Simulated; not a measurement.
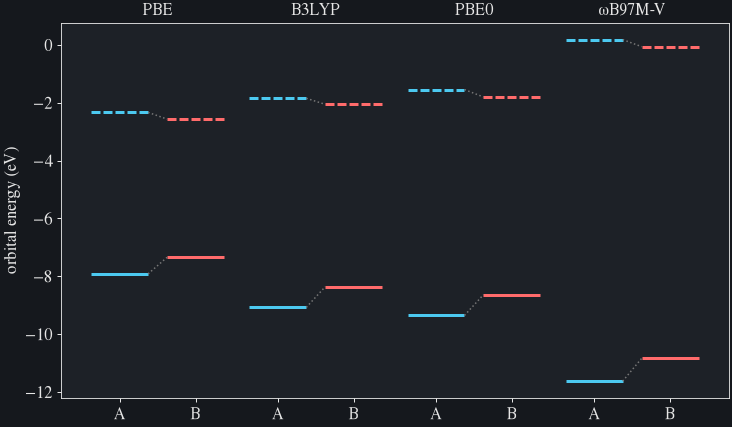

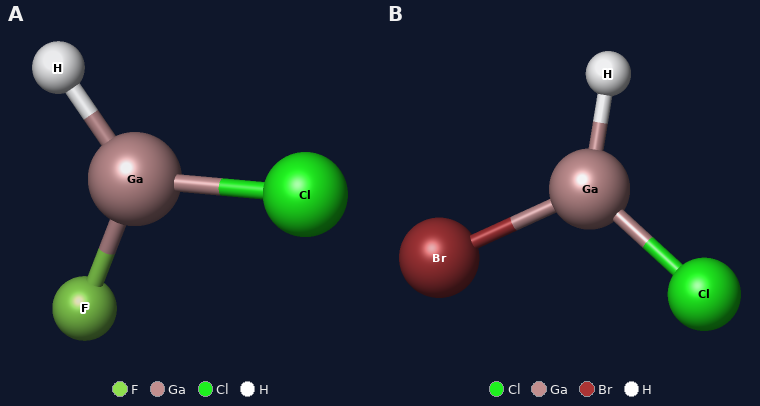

One change: A, GaHClF (SMILES [F][GaH][Cl]), becomes B, GaHBrCl (SMILES [Cl][GaH][Br]). F on Ga is replaced by Br. HOMO (solid) and LUMO (dashed) computed in def2-TZVPP at PBE0-D4/def2-TZVP geometries, both minima by their frequencies, gas phase. Empty levels above zero depend strongly on the basis.

Q: What does the change do to HOMO and LUMO?

A: PBE: the HOMO rises by 0.57 eV, the LUMO falls by 0.23 eV, and the separation goes from 5.59 to 4.78 eV. B3LYP: the HOMO rises by 0.72 eV, the LUMO falls by 0.21 eV, and the separation goes from 7.23 to 6.30 eV. PBE0: the HOMO rises by 0.72 eV, the LUMO falls by 0.26 eV, and the separation goes from 7.81 to 6.83 eV. ωB97M-V: the HOMO rises by 0.79 eV, the LUMO falls by 0.25 eV, and the separation goes from 11.81 to 10.78 eV.

Q: Do the functionals agree on the effect?

A: They agree on the direction for both levels; the HOMO shift lies between 0.57 and 0.79 eV and the LUMO shift between −0.26 and −0.21 eV, while the separations themselves differ by up to 6.2 eV between functionals.
